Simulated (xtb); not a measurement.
# Geometry relaxation, with input and output: CH₆OSn (part 1 of 4)

- system: CH₆OSn (Sn(OMe)H3), SMILES [H][Sn]([H])([H])[O]C
- method: GFN1-xTB (xtb 6.7.1)

The geometry comes from this level: GFN2-xTB.

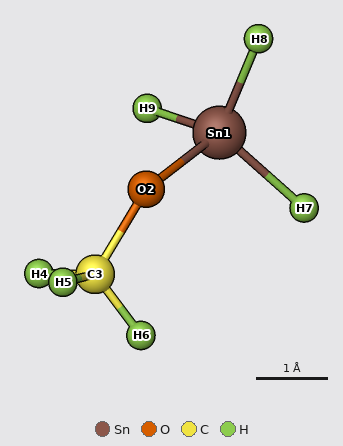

Figure 1. The starting structure (ball-and-stick view, seen at a tilt; atoms are numbered from 1 in the order of the input). Sticks mark near contacts. Bond lengths as drawn: C–H 1.09 Å, C–O 1.40 Å, H–Sn 1.65 to 1.67 Å and O–Sn 1.96 Å.

### Summary

```json
{"quantity": "outcome", "value": "converged"}
{"quantity": "electrons treated", "value": "20"}
{"quantity": "total energy", "value": "−12.525160 hartree"}
{"quantity": "dispersion energy", "value": "−0.002105 hartree"}
{"quantity": "basis functions", "value": "30"}
{"quantity": "HOMO", "value": "−11.80 eV"}
{"quantity": "LUMO", "value": "−5.11 eV"}
{"quantity": "zero-point energy", "value": "0.060694 hartree"}
{"quantity": "dipole moment", "value": "2.14 D"}
{"quantity": "wavenumbers, lowest and highest", "value": "55 and 2985 cm⁻¹"}
{"quantity": "hardware", "value": "1 thread of Intel Xeon @ 2.50GHz (Skylake/Cascade Lake), 64 GiB of memory available, shared host"}
{"quantity": "peak memory", "value": "0.07 GiB"}
```

### The input (mol.xyz)
```
9

Sn    -0.368890     0.586220    -1.346660
O     -0.283060     0.457290     0.609050
C      0.341520    -0.542080     1.363310
H     -0.076510    -1.532100     1.165880
H      0.170730    -0.294040     2.410880
H      1.419060    -0.578360     1.184350
H      1.178950     0.645770    -1.983380
H     -1.206480     2.001750    -1.437580
H     -1.175310    -0.744450    -1.965840
```

Launched with:
```bash
xtb mol.xyz --gfn 1 --ohess vtight --parallel 1 > xtb.out
```

### Output
```
* xtb version 6.7.1
   ID    Z sym.   atoms
    1   50 Sn     1
    2    8 O      2
    3    6 C      3
    4    1 H      4-9

           -------------------------------------------------
          |                Calculation Setup                |
           -------------------------------------------------

          program call               : xtb mol.xyz --gfn 1 --ohess vtight --parallel 1
          coordinate file            : mol.xyz
          omp threads                :                     1

           -------------------------------------------------
          |                 G F N 1 - x T B                 |
           -------------------------------------------------

      * Hamiltonian:
        H0-scaling (s, p, d)           1.850000    2.250000    2.000000
        zeta-weighting                 0.000000
      * Dispersion:
        s8                             2.400000
        a1                             0.630000
        a2                             5.000000
        s9                             0.000000
      * Repulsion:
        kExp                           1.500000
        rExp                           1.000000
      * Coulomb:
        alpha                          2.000000
        third order                    atomic
        anisotropic                    false
      * Halogen bond correction:
        rad-scale                      1.300000
        damping                        0.440000

          ...................................................
          :                      SETUP                      :
          :.................................................:
          :  # basis functions                  30          :
          :  # atomic orbitals                  29          :
          :  # shells                           19          :
          :  # electrons                        20          :
          :  # halogen bonds                     0          :
          :  max. iterations                   250          :
          :  Hamiltonian                  GFN1-xTB          :
          :  restarted?                      false          :
          :  GBSA solvation                  false          :
          :  PC potential                    false          :
          :  electronic temp.          300.0000000     K    :
          :  accuracy                    1.0000000          :
          :  -> integral cutoff          0.2500000E+02      :
          :  -> integral neglect         0.1000000E-07      :
          :  -> SCF convergence          0.1000000E-05 Eh   :
          :  -> wf. convergence          0.2000000E-04 e    :
          :  Broyden damping             0.4000000          :
          :  net charge                          0          :
          :  unpaired electrons                  0          :
          ...................................................

 iter      E             dE          RMSdq      gap      omega  full diag
   1    -12.5737689 -0.125738E+02  0.520E+00    6.43       0.0  T
   2    -12.5931264 -0.193575E-01  0.312E+00    6.84       1.0  T
   3    -12.5934109 -0.284481E-03  0.738E-01    7.04       1.0  T
   4    -12.5941506 -0.739663E-03  0.145E-01    6.91       1.0  T
   5    -12.5942556 -0.105077E-03  0.982E-03    6.95       3.4  T
   6    -12.5942559 -0.319814E-06  0.434E-03    6.95       7.7  T
   7    -12.5942560 -0.790595E-07  0.641E-04    6.95      52.0  T
   8    -12.5942560 -0.267487E-08  0.330E-04    6.95     101.0  T
   9    -12.5942560 -0.499059E-09  0.238E-05    6.95    1402.9  T
  10    -12.5942560  0.318501E-11  0.330E-05    6.95    1010.9  T

   *** convergence criteria satisfied after 10 iterations ***

         #    Occupation            Energy/Eh            Energy/eV
      -------------------------------------------------------------
         1        2.0000           -0.9275550             -25.2401
       ...           ...                  ...                  ...
         4        2.0000           -0.5513240             -15.0023
         5        2.0000           -0.5512399             -15.0000
         6        2.0000           -0.5446693             -14.8212
         7        2.0000           -0.4813512             -13.0982
         8        2.0000           -0.4793716             -13.0444
         9        2.0000           -0.4444425             -12.0939
        10        2.0000           -0.4391296             -11.9493 (HOMO)
        11                         -0.1838759              -5.0035 (LUMO)
        12                         -0.1528352              -4.1589
        13                         -0.1345162              -3.6604
        14                         -0.1288793              -3.5070
        15                         -0.1131018              -3.0777
       ...                                ...                  ...
        29                          1.3176273              35.8545
      -------------------------------------------------------------
                  HL-Gap            0.2552536 Eh            6.9458 eV
             Fermi-level           -0.3115027 Eh           -8.4764 eV

 SCC (total)                   0 d,  0 h,  0 min,  0.008 sec
 SCC setup                      ...        0 min,  0.000 sec (  1.025%)
 Dispersion                     ...        0 min,  0.000 sec (  0.396%)
 classical contributions        ...        0 min,  0.000 sec (  0.206%)
 integral evaluation            ...        0 min,  0.002 sec ( 24.322%)
 iterations                     ...        0 min,  0.002 sec ( 28.808%)
 molecular gradient             ...        0 min,  0.003 sec ( 43.448%)
 printout                       ...        0 min,  0.000 sec (  1.675%)

         :::::::::::::::::::::::::::::::::::::::::::::::::::::
         ::                     SUMMARY                     ::
         :::::::::::::::::::::::::::::::::::::::::::::::::::::
         :: total energy             -12.521592995294 Eh    ::
         :: gradient norm              0.022550892497 Eh/a0 ::
         :: HOMO-LUMO gap              6.945804612866 eV    ::
         ::.................................................::
         :: SCC energy               -12.594256030811 Eh    ::
         :: -> electrostatic           0.044691129419 Eh    ::
         :: repulsion energy           0.074800946421 Eh    ::
         :: dispersion energy         -0.002137910903 Eh    ::
         :: halogen bond corr.         0.000000000000 Eh    ::
         :: add. restraining           0.000000000000 Eh    ::
         :: total charge              -0.000000000000 e     ::
         :::::::::::::::::::::::::::::::::::::::::::::::::::::

      -----------------------------------------------------------
     |                   =====================                   |
     |                        A N C O P T                        |
     |                   =====================                   |
     |               Approximate Normal Coordinate               |
     |                Rational Function Optimizer                |
      -----------------------------------------------------------
      -----------------------------------------------------------
     |                   =====================                   |
     |                        A N C O P T                        |
     |                   =====================                   |
     |               Approximate Normal Coordinate               |
     |                Rational Function Optimizer                |
      -----------------------------------------------------------

          ...................................................
          :                      SETUP                      :
          :.................................................:
          :   optimization level         verytight          :
          :   max. optcycles                   200          :
          :   ANC micro-cycles                  20          :
          :   degrees of freedom                21          :
          :.................................................:
          :   RF solver                   davidson          :
          :   write xtbopt.log                true          :
          :   linear?                        false          :
          :   energy convergence         0.1000000E-06 Eh   :
          :   grad. convergence          0.2000000E-03 Eh/α :
          :   maxmium RF displ.          1.0000000          :
          :   Hlow (freq-cutoff)         0.1000000E-01      :
          :   Hmax (freq-cutoff)         5.0000000          :
          :   S6 in model hess.         20.0000000          :
          ...................................................

generating ANC from exact Hessian ...
Using Lindh-Hessian (1995)
 Shifting diagonal of input Hessian by    8.6386825912872466E-003
 Lowest  eigenvalues of input Hessian
    0.000000    0.000000    0.000000    0.000000    0.000000    0.000000
    0.010000    0.011001    0.011281    0.011869    0.012377    0.013025
    0.019787    0.025293    0.091594    0.116178    0.122028    0.143830
 Highest eigenvalues
    0.269655    0.385514    0.550494    1.116626    1.120112    1.452234

........................................................................
.............................. CYCLE    1 ..............................
........................................................................

 iter      E             dE          RMSdq      gap      omega  full diag
   1    -12.5942560 -0.125943E+02  0.347E-06    6.95       0.0  T
   2    -12.5942560 -0.639488E-13  0.444E-07    6.95   75065.0  T
   3    -12.5942560 -0.177636E-14  0.732E-08    6.95  100000.0  T
     SCC iter.                  ...        0 min,  0.001 sec
     gradient                   ...        0 min,  0.003 sec
 * total energy  :   -12.5215930 Eh     change       -0.4753531E-11 Eh
   gradient norm :     0.0225506 Eh/α   predicted     0.0000000E+00 (-100.00%)
   displ. norm   :     0.3770330 α      lambda       -0.5326214E-02
   maximum displ.:     0.2477857 α      in ANC's #6, #8, #2, ...

........................................................................
.............................. CYCLE    2 ..............................
........................................................................

 iter      E             dE          RMSdq      gap      omega  full diag
   1    -12.5960967 -0.125961E+02  0.234E-01    6.43       0.0  T
   2    -12.5966150 -0.518322E-03  0.779E-02    6.24       1.0  T
   3    -12.5966262 -0.112653E-04  0.367E-02    6.26       1.0  T
   4    -12.5966273 -0.108431E-05  0.957E-03    6.25       3.5  T
   5    -12.5966274 -0.350531E-07  0.122E-03    6.25      27.2  T
   6    -12.5966274 -0.372454E-08  0.156E-04    6.25     213.1  T
   7    -12.5966274 -0.177776E-09  0.240E-05    6.25    1386.9  T
     SCC iter.                  ...        0 min,  0.001 sec
     gradient                   ...        0 min,  0.003 sec
 * total energy  :   -12.5237325 Eh     change       -0.2139554E-02 Eh
   gradient norm :     0.0132555 Eh/α   predicted    -0.3041674E-02 (  42.16%)
   displ. norm   :     0.1851431 α      lambda       -0.1009135E-02
   maximum displ.:     0.1353080 α      in ANC's #2, #6, #4, ...

........................................................................
.............................. CYCLE    3 ..............................
........................................................................

 iter      E             dE          RMSdq      gap      omega  full diag
   1    -12.5991320 -0.125991E+02  0.713E-02    6.56       0.0  T
   2    -12.5991898 -0.578408E-04  0.228E-02    6.63       1.5  T
   3    -12.5991911 -0.130461E-05  0.124E-02    6.62       2.7  T
   4    -12.5991912 -0.103733E-06  0.337E-03    6.62       9.9  T
   5    -12.5991912 -0.502071E-08  0.733E-04    6.62      45.5  T
   6    -12.5991912 -0.588653E-09  0.799E-05    6.62     417.3  T
   7    -12.5991912 -0.308589E-10  0.807E-06    6.62    4132.6  T
     SCC iter.                  ...        0 min,  0.001 sec
     gradient                   ...        0 min,  0.003 sec
 * total energy  :   -12.5242544 Eh     change       -0.5219002E-03 Eh
   gradient norm :     0.0093030 Eh/α   predicted    -0.5218648E-03 (  -0.01%)
   displ. norm   :     0.1510064 α      lambda       -0.4716345E-03
   maximum displ.:     0.1300921 α      in ANC's #2, #8, #17, ...

........................................................................
.............................. CYCLE    4 ..............................
........................................................................

 iter      E             dE          RMSdq      gap      omega  full diag
   1    -12.5986409 -0.125986E+02  0.481E-02    6.69       0.0  T
   2    -12.5986696 -0.287204E-04  0.227E-02    6.73       1.5  T
   3    -12.5986702 -0.579042E-06  0.119E-02    6.73       2.8  T
   4    -12.5986703 -0.476352E-07  0.119E-03    6.73      28.0  T
   5    -12.5986703 -0.166240E-08  0.433E-04    6.73      76.9  T
   6    -12.5986703 -0.326667E-09  0.350E-05    6.73     952.2  T
   7    -12.5986703 -0.802913E-11  0.163E-06    6.73   20424.6  T
     SCC iter.                  ...        0 min,  0.001 sec
     gradient                   ...        0 min,  0.003 sec
 * total energy  :   -12.5246142 Eh     change       -0.3597588E-03 Eh
   gradient norm :     0.0052411 Eh/α   predicted    -0.2411952E-03 ( -32.96%)
   displ. norm   :     0.2931557 α      lambda       -0.5498027E-03
   maximum displ.:     0.2283653 α      in ANC's #2, #8, #6, ...

........................................................................
.............................. CYCLE    5 ..............................
........................................................................

 iter      E             dE          RMSdq      gap      omega  full diag
   1    -12.5979443 -0.125979E+02  0.604E-02    6.71       0.0  T
   2    -12.5979576 -0.132435E-04  0.353E-02    6.74       1.0  T
   3    -12.5979579 -0.354416E-06  0.148E-02    6.74       2.2  T
   4    -12.5979580 -0.391296E-07  0.165E-03    6.75      20.2  T
   5    -12.5979580 -0.928624E-08  0.386E-04    6.74      86.4  T
   6    -12.5979580 -0.635056E-09  0.723E-05    6.74     461.4  T
   7    -12.5979580 -0.200373E-10  0.737E-06    6.74    4522.6  T
     SCC iter.                  ...        0 min,  0.001 sec
     gradient                   ...        0 min,  0.003 sec
 * total energy  :   -12.5249417 Eh     change       -0.3274480E-03 Eh
   gradient norm :     0.0074144 Eh/α   predicted    -0.2985270E-03 (  -8.83%)
   displ. norm   :     0.1907748 α      lambda       -0.2531359E-03
   maximum displ.:     0.1338873 α      in ANC's #2, #8, #4, ...

........................................................................
.............................. CYCLE    6 ..............................
........................................................................

 iter      E             dE          RMSdq      gap      omega  full diag
   1    -12.5984011 -0.125984E+02  0.403E-02    6.73       0.0  T
   2    -12.5984072 -0.614882E-05  0.180E-02    6.74       1.8  T
   3    -12.5984075 -0.327801E-06  0.718E-03    6.75       4.6  T
   4    -12.5984075 -0.531823E-08  0.640E-04    6.75      52.1  T
   5    -12.5984075 -0.688907E-09  0.585E-05    6.75     569.9  T
   6    -12.5984075 -0.191900E-10  0.200E-05    6.75    1664.1  T
     SCC iter.                  ...        0 min,  0.001 sec
     gradient                   ...        0 min,  0.003 sec
 * total energy  :   -12.5250629 Eh     change       -0.1212600E-03 Eh
   gradient norm :     0.0068285 Eh/α   predicted    -0.1311747E-03 (   8.18%)
   displ. norm   :     0.0827321 α      lambda       -0.1733576E-03
   maximum displ.:     0.0618893 α      in ANC's #8, #2, #17, ...
```

Cost: the xtb run behind this (9 atoms in its input) took 0.48 s of wall time on one thread of Intel Xeon Platinum 8259CL (Skylake/Cascade Lake). The machine was shared, so the time is rough.
